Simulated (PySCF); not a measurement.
## C7H9 (charge +1): excited-state calculation

The run: excited-state calculation of C7H9, charge +1. Method and program: TDDFT PBE0/3-21G, vertical, gas phase, core orbitals frozen in the response (PySCF 2.14.0).

The geometry comes from this level: GFN2-xTB. It belongs to a series of runs on one base structure; here: PBE0/3-21G; 25 states; conv 1e-08; guess sap.

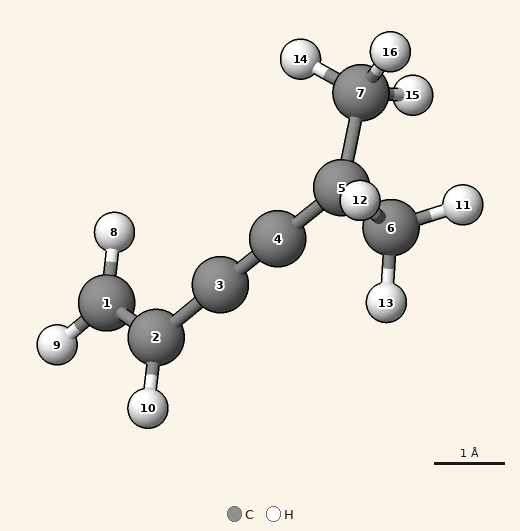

Figure 1. The structure (ball-and-stick view, seen at a tilt; atoms are numbered from 1 in the order of the input). Bond lengths as drawn: C–C 1.23 to 1.46 Å and C–H 1.08 to 1.10 Å.

Input
```
{"job": {"kind": "uv", "xc": "PBE0", "basis": "3-21G", "nstates": 25, "ntriplets": 0, "tda": false, "scf": {"conv": 1e-08, "guess": "sap"}}, "charge": 1, "multiplicity": 1}
C      3.545254     0.444387     0.250440
C      2.644170     0.057831    -0.670178
C      1.280501     0.104877    -0.427665
C      0.072691     0.136017    -0.219883
C     -1.270165     0.165476     0.015654
C     -2.206995    -0.217602    -1.039587
C     -1.768746     0.577824     1.329309
H      3.246105     0.813536     1.219031
H      4.602477     0.399171     0.047746
H      2.949869    -0.308740    -1.642654
H     -3.055178    -0.766936    -0.629174
H     -2.630234     0.698769    -1.467961
H     -1.734142    -0.772086    -1.846736
H     -1.118181     1.308772     1.807567
H     -1.770350    -0.301940     1.983858
H     -2.794674     0.937070     1.278821
```

The first line tells a small driver script what to run in PySCF; the rest is the geometry in Å.

Run on 1 CPU thread, shared host.

Launched with:
```bash
OMP_NUM_THREADS=1 python <driver script> task.json out
```

Log
```
final grid: 126808 points
cycle   1  E = -260.6718031551  dE =  7.209e+00  |g| = 4.420e+00  |ddm| = 1.246e+01
cycle   2  E = -195.4879458257  dE =  6.518e+01  |g| = 1.020e+01  |ddm| = 1.724e+02
cycle   3  E = -268.8964024436  dE = -7.341e+01  |g| = 2.007e+00  |ddm| = 1.699e+02
cycle   4  E = -268.7797131339  dE =  1.167e-01  |g| = 1.648e+00  |ddm| = 4.300e+00
cycle   5  E = -269.9171921392  dE = -1.137e+00  |g| = 4.522e-01  |ddm| = 2.391e+00
cycle   6  E = -269.9298779679  dE = -1.269e-02  |g| = 3.775e-01  |ddm| = 1.170e+00
cycle   7  E = -269.9748273045  dE = -4.495e-02  |g| = 7.366e-02  |ddm| = 4.938e-01
cycle   8  E = -269.9763347063  dE = -1.507e-03  |g| = 2.219e-02  |ddm| = 9.160e-02
cycle   9  E = -269.9764772315  dE = -1.425e-04  |g| = 8.098e-03  |ddm| = 3.552e-02
cycle  10  E = -269.9764916694  dE = -1.444e-05  |g| = 4.707e-03  |ddm| = 1.234e-02
cycle  11  E = -269.9764973500  dE = -5.681e-06  |g| = 1.212e-03  |ddm| = 6.206e-03
cycle  12  E = -269.9764977103  dE = -3.603e-07  |g| = 3.590e-04  |ddm| = 1.435e-03
cycle  13  E = -269.9764977505  dE = -4.018e-08  |g| = 6.144e-05  |ddm| = 5.078e-04
cycle  14  E = -269.9764977521  dE = -1.635e-09  |g| = 1.444e-05  |ddm| = 1.304e-04
converged SCF energy = -269.9764977521

Static polarisability (au): isotropic 84.123, principal 30.775 58.520 163.076

Singlet excitations
state   eV       nm        f      main configurations
  1   3.0732    403.4   0.00005   H-1->L 1.00
  2   4.2561    291.3   0.65964   H->L 0.96
  3   5.6806    218.3   0.00486   H-3->L 0.97
  4   5.9509    208.3   0.00164   H-4->L 0.97
  5   6.0285    205.7   0.00822   H-2->L 0.84, H->L+1 0.09
  6   6.1918    200.2   0.00240   H-6->L 0.55, H-5->L 0.43
  7   6.7131    184.7   0.13230   H-5->L 0.56, H-6->L 0.43
  8   6.7389    184.0   0.00027   H-1->L+1 0.94
  9   7.1262    174.0   0.00055   H->L+2 0.94
 10   7.7448    160.1   0.00935   H-7->L 0.72, H-8->L 0.13, H->L+1 0.09
 11   7.8347    158.3   0.08782   H->L+1 0.76
 12   8.1186    152.7   0.00459   H-9->L 0.92
 13   8.3693    148.1   0.38134   H-8->L 0.54, H-1->L+2 0.23, H-7->L 0.12
 14   8.9059    139.2   0.58179   H-1->L+2 0.41, H-2->L+1 0.23, H-8->L 0.20
 15   8.9974    137.8   0.00984   H-10->L 0.85, H-4->L+1 0.09
 16   9.2352    134.3   0.00023   H-4->L+1 0.64, H-10->L 0.11
 17   9.3161    133.1   0.00159   H-2->L+2 0.88
 18   9.5828    129.4   0.00304   H-11->L 0.86, H-4->L+1 0.10
 19   9.6516    128.5   0.02779   H-3->L+1 0.91
 20   9.6873    128.0   0.19468   H-2->L+1 0.60, H->L+3 0.14, H-1->L+2 0.13
 21  10.0839    123.0   0.00998   H-5->L+1 0.60, H-6->L+1 0.30
 22  10.2640    120.8   0.03049   H-6->L+1 0.64, H-5->L+1 0.33
 23  10.2951    120.4   0.00235   H-3->L+2 0.98
 24  10.5443    117.6   0.00069   H-1->L+3 0.89
 25  10.5746    117.2   0.02043   H-4->L+2 0.91
```

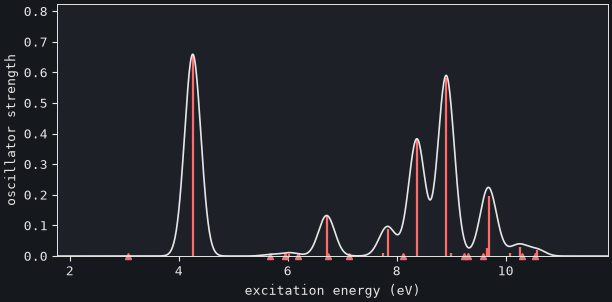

Figure 2. Computed excitations as sticks (degenerate states added up, dark ones marked on the axis), with a Gaussian envelope of 0.35 eV full width at half maximum, scaled to the tallest. Of the 25 states the lowest lies at 3.07 eV (f = 0.000); the strongest line is at 4.26 eV, or 291 nm (f = 0.660).

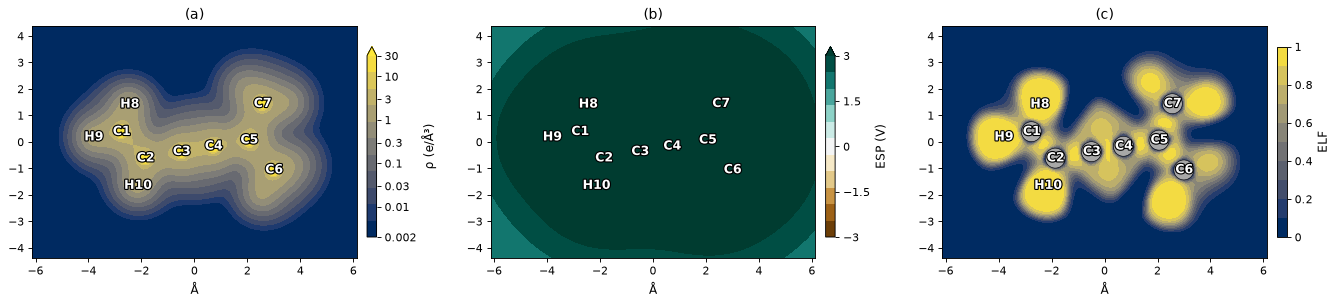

Figure 3. (a) total electron density; (b) electrostatic potential; (c) ELF on the plane of atoms C6, C5 and C7. Grey discs, where drawn, cover atomic cores. C–C (1.23 Å): ρ is about 2.6 e/Å³ halfway; the ELF peaks at about 0.95 between the atoms; a double or triple bond. C–C (1.39 Å): ρ at the midpoint is about 2 e/Å³; the ELF peaks at about 0.95 between the atoms (a covalent bond). The potential has no marked negative region in this plane.

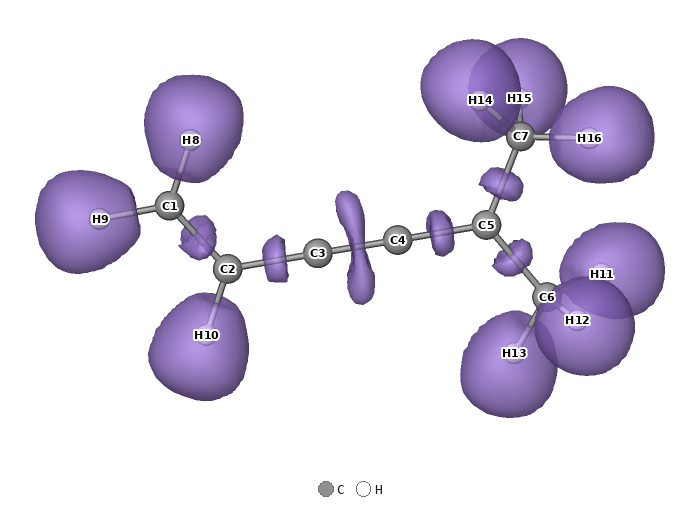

Figure 4. Isosurface of the ELF at 0.85 (purple), seen at a tilt. Core shells and regions of very low density are left out. Along the contacts the grid gives the following. C–C (1.23 Å): the ELF peaks at about 0.95 between the atoms; a multiple bond by its length, whose ELF region spreads away from the axis. C–H (1.08 Å): the ELF climbs to about 1 towards the hydrogen; a covalent bond by its length.

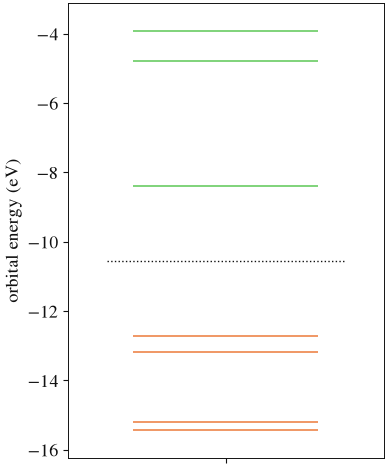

Figure 5. Orbital energies near the frontier; the dotted line parts filled from empty levels, and levels within 0.02 eV of each other stand side by side. Highest filled −12.73 eV, lowest empty −8.39 eV, 4.34 eV apart.

Key numbers

- outcome: converged
- total energy: −269.976498 hartree
- HOMO: −12.73 eV
- LUMO: −8.39 eV
- mean polarisability: 84.12 a.u.
- lowest excitation: 3.07 eV
- wall time: 17 s
- peak memory: 0.48 GiB

Remarks

Settings chosen away from the usual ones: PBE0/3-21G; 25 states; conv 1e-08; guess sap.

Hardware used: one thread of Arm Neoverse V1. The machine was shared with other jobs.
